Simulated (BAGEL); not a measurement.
**doublet C3OS+: levels of theory compared**

Aim: a comparison of 3 runs (UHF/3-21G, UHF/6-31G*, UHF/def2-SVPD) of doublet C3OS+. 

Program for the calculation: BAGEL 1.2.2.

## 1. The structure to begin with

C3OS+: 5 atoms, total charge +1, spin state doublet. SMILES of the parent species: `O=C=C=C=S`. The shape is that of a GFN2-xTB optimisation. That shape belongs to the parent species and isn't relaxed for this state.

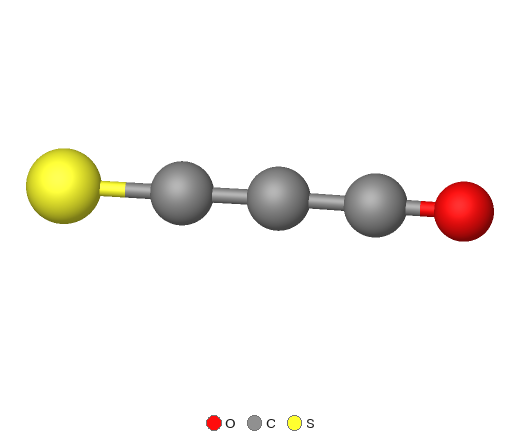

The structure, seen from a chosen angle (oxygen red, carbon grey, sulfur yellow).

## 2. The energy at UHF/3-21G (density fitting with qzvpp-jkfit) (run 1)

job.json

```json
{ "bagel" : [

{
  "title" : "molecule",
  "basis" : "3-21g",
  "df_basis" : "qzvpp-jkfit",
  "angstrom" : "true",
  "geometry" : [
    { "atom" : "O", "xyz" : [    0.425300,   -2.080650,    1.335200 ] },
    { "atom" : "C", "xyz" : [    0.233530,   -1.117050,    0.719980 ] },
    { "atom" : "C", "xyz" : [    0.022670,   -0.059080,    0.044180 ] },
    { "atom" : "C", "xyz" : [   -0.205100,    0.986300,   -0.635730 ] },
    { "atom" : "S", "xyz" : [   -0.476390,    2.270490,   -1.463630 ] }
  ]
},
{ "title" : "uhf", "charge" : 1, "nopen" : 1 },
{ "title" : "print", "file" : "orbitals.molden", "orbitals" : "true" }

]}
```

On the command line:

```
$ BAGEL_NUM_THREADS=1 BAGEL job.json > job.out
```

Log:

```text
* using 1 threads per process

  ===============================================================
  ===============================================================

  *** Geometry ***

  { "atom" : "O", "xyz" : [      0.803701,     -3.931859,      2.523162 ] },
  { "atom" : "C", "xyz" : [      0.441308,     -2.110919,      1.360565 ] },
  { "atom" : "C", "xyz" : [      0.042840,     -0.111645,      0.083488 ] },
  { "atom" : "C", "xyz" : [     -0.387583,      1.863837,     -1.201356 ] },
  { "atom" : "S", "xyz" : [     -0.900247,      4.290604,     -2.765860 ] },

  Number of auxiliary basis functions:      430

  Since a DF basis is specified, we compute 2- and 3-index integrals:
    o Being stored without compression. Storage requirement is 0.008 GB

  Number of basis functions:       49
  Number of electrons      :       42

    * METHOD: MOLECULE                             0.10

  *** Open-shell HF ***

  === Nuclear Repulsion ===
   152.7779973117

      * DIIS with orbital gradients will be used.

  === UHF iteration (3-21g) ===
      0       -582.42017962          0.04914438           0.04
      1       -582.46601711          0.05315421           0.04
      2       -582.47649016          0.05143264           0.04
      3       -582.58140973          0.00208710           0.04
      4       -582.58521623          0.00120401           0.04
      5       -582.58739981          0.00081888           0.04
      6       -582.58930591          0.00062403           0.04
      7       -582.59087429          0.00052474           0.04
      8       -582.59166781          0.00042269           0.04
      9       -582.59231053          0.00033848           0.04
[... 18 lines of this table left out ...]
     28       -582.59262541          0.00000002           0.04
     29       -582.59262541          0.00000001           0.04
     30       -582.59262541          0.00000001           0.04
     31       -582.59262541          0.00000001           0.04
    * SCF iteration converged.

    * S^2 (UHF) is 1.1233

    * Permanent dipole moment:
           (    0.057231,    -0.256464,     0.167464) a.u.

    * METHOD: UHF                                  1.34

    * METHOD: PRINT                                0.00

  ===============================================================
```

Run time: 1.6 s. Hardware: 1 thread of Arm Neoverse V2, shared host.

## 3. The energy at UHF/6-31G(d) (density fitting with qzvpp-jkfit, spherical functions) (run 2)

Edit job.json of step 2 so:

```diff
@@ -4,5 +4,5 @@
   "title" : "molecule",
-  "basis" : "3-21g",
+  "basis" : "6-31gs.json",
   "df_basis" : "qzvpp-jkfit",
-  "angstrom" : "true",
+  "angstrom" : true,
   "geometry" : [
@@ -15,4 +15,12 @@
 },
-{ "title" : "uhf", "charge" : 1, "nopen" : 1 },
-{ "title" : "print", "file" : "orbitals.molden", "orbitals" : "true" }
+{
+  "title" : "uhf",
+  "charge" : 1,
+  "nopen" : 1
+},
+{
+  "title" : "print",
+  "file" : "orbitals.molden",
+  "orbitals" : true
+}
```

The basis set 6-31G* is read from a file made from the Basis Set Exchange's data (not shown).

On the command line:

```
$ BAGEL_NUM_THREADS=1 BAGEL job.json > job.out
```

Log:

```text
* using 1 threads per process

  ===============================================================
  ===============================================================

  *** Geometry ***

  { "atom" : "O", "xyz" : [      0.803701,     -3.931859,      2.523162 ] },
  { "atom" : "C", "xyz" : [      0.441308,     -2.110919,      1.360565 ] },
  { "atom" : "C", "xyz" : [      0.042840,     -0.111645,      0.083488 ] },
  { "atom" : "C", "xyz" : [     -0.387583,      1.863837,     -1.201356 ] },
  { "atom" : "S", "xyz" : [     -0.900247,      4.290604,     -2.765860 ] },

  Number of auxiliary basis functions:      430

  Since a DF basis is specified, we compute 2- and 3-index integrals:
    o Being stored without compression. Storage requirement is 0.019 GB

  Number of basis functions:       74
  Number of electrons      :       42

    * METHOD: MOLECULE                             0.14

  *** Open-shell HF ***

  === Nuclear Repulsion ===
   152.7779973117

      * DIIS with orbital gradients will be used.

  === UHF iteration (6-31gs.json) ===
      0       -585.38351942          0.04097424           0.07
      1       -585.44016419          0.04064510           0.06
      2       -585.47006249          0.03634826           0.07
      3       -585.58804514          0.00220356           0.07
      4       -585.59224805          0.00121480           0.07
      5       -585.59435042          0.00050538           0.07
      6       -585.59604333          0.00038156           0.06
      7       -585.59731153          0.00030472           0.06
      8       -585.59815303          0.00024601           0.06
      9       -585.59853754          0.00020040           0.07
[... 22 lines of this table left out ...]
     32       -585.59889882          0.00000002           0.07
     33       -585.59889882          0.00000001           0.07
     34       -585.59889882          0.00000001           0.07
     35       -585.59889882          0.00000001           0.06
    * SCF iteration converged.

    * S^2 (UHF) is 1.0965

    * Permanent dipole moment:
           (    0.091160,    -0.427769,     0.276726) a.u.

    * METHOD: UHF                                  2.44

    * METHOD: PRINT                                0.01

  ===============================================================
```

Run time: 2.7 s. Hardware: 1 thread of Arm Neoverse V2, shared host; peak memory 0.095 GiB.

## 4. The energy at UHF/def2-SVPD (density fitting with qzvpp-jkfit) (run 3)

input.json

```json
{ "bagel" : [

{
  "title" : "molecule",
  "basis" : "def2-svpd.json",
  "df_basis" : "qzvpp-jkfit",
  "angstrom" : "true",
  "geometry" : [
    { "atom" : "O", "xyz" : [       0.425300,      -2.080650,       1.335200 ] },
    { "atom" : "C", "xyz" : [       0.233530,      -1.117050,       0.719980 ] },
    { "atom" : "C", "xyz" : [       0.022670,      -0.059080,       0.044180 ] },
    { "atom" : "C", "xyz" : [      -0.205100,       0.986300,      -0.635730 ] },
    { "atom" : "S", "xyz" : [      -0.476390,       2.270490,      -1.463630 ] }
  ]
},

{
  "title" : "uhf",
  "charge" : 1,
  "nopen" : 1
},

{
  "title" : "print",
  "file" : "orbitals.molden",
  "orbitals" : "true"
}

]}
```

The basis set def2-SVPD is read from a file made from the Basis Set Exchange's data (not shown).

On the command line:

```
$ BAGEL_NUM_THREADS=1 BAGEL input.json > input.out
```

Log:

```text
* using 1 threads per process

  ===============================================================
  ===============================================================

  *** Geometry ***

  { "atom" : "O", "xyz" : [      0.803701,     -3.931859,      2.523162 ] },
  { "atom" : "C", "xyz" : [      0.441308,     -2.110919,      1.360565 ] },
  { "atom" : "C", "xyz" : [      0.042840,     -0.111645,      0.083488 ] },
  { "atom" : "C", "xyz" : [     -0.387583,      1.863837,     -1.201356 ] },
  { "atom" : "S", "xyz" : [     -0.900247,      4.290604,     -2.765860 ] },

  Number of auxiliary basis functions:      430

  Since a DF basis is specified, we compute 2- and 3-index integrals:
    o Being stored without compression. Storage requirement is 0.042 GB

  Number of basis functions:      110
  Number of electrons      :       42

    * METHOD: MOLECULE                             0.17

  *** Open-shell HF ***

  === Nuclear Repulsion ===
   152.7779973117

      * DIIS with orbital gradients will be used.

  === UHF iteration (def2-svpd.json) ===
      0       -585.13674356          0.03224687           0.11
      1       -585.17910841          0.03406126           0.11
      2       -585.20435002          0.03071244           0.11
      3       -585.33949078          0.00162142           0.11
      4       -585.34361062          0.00087749           0.12
      5       -585.34558283          0.00043549           0.11
      6       -585.34727417          0.00033669           0.11
      7       -585.34843609          0.00026773           0.11
      8       -585.34913583          0.00022706           0.11
      9       -585.34954165          0.00020492           0.11
[... 23 lines of this table left out ...]
     33       -585.35011512          0.00000002           0.11
     34       -585.35011512          0.00000002           0.11
     35       -585.35011512          0.00000001           0.11
     36       -585.35011512          0.00000001           0.11
    * SCF iteration converged.

    * S^2 (UHF) is 1.0996

    * Permanent dipole moment:
           (    0.096453,    -0.461727,     0.297513) a.u.

    * METHOD: UHF                                  4.31

    * METHOD: PRINT                                0.02

  ===============================================================
```

Wall time 4.8 s (1 thread of Arm Neoverse V2, shared host); peak memory 0.13 GiB.

## 5. The series

```csv
run,level,energy (Eh),⟨S²⟩,wall time
1,UHF/3-21G (density fitting with qzvpp-jkfit),-582.592625,1.123,1.6 s
2,"UHF/6-31G* (density fitting with qzvpp-jkfit, spherical functions)",-585.598899,1.097,2.7 s
3,UHF/def2-SVPD (density fitting with qzvpp-jkfit),-585.350115,1.100,4.8 s
```

## 6. Outcome

| quantity | value |
| --- | --- |
| run 3: total energy | -585.35012 Eh |
| run 3: ⟨S²⟩ | 1.100 |

In words: Spin contamination of the reference: run 1 ⟨S²⟩ = 1.12, run 3 ⟨S²⟩ = 1.10, run 2 ⟨S²⟩ = 1.10. All runs together took 9.1 s, the longest 4.8 s.
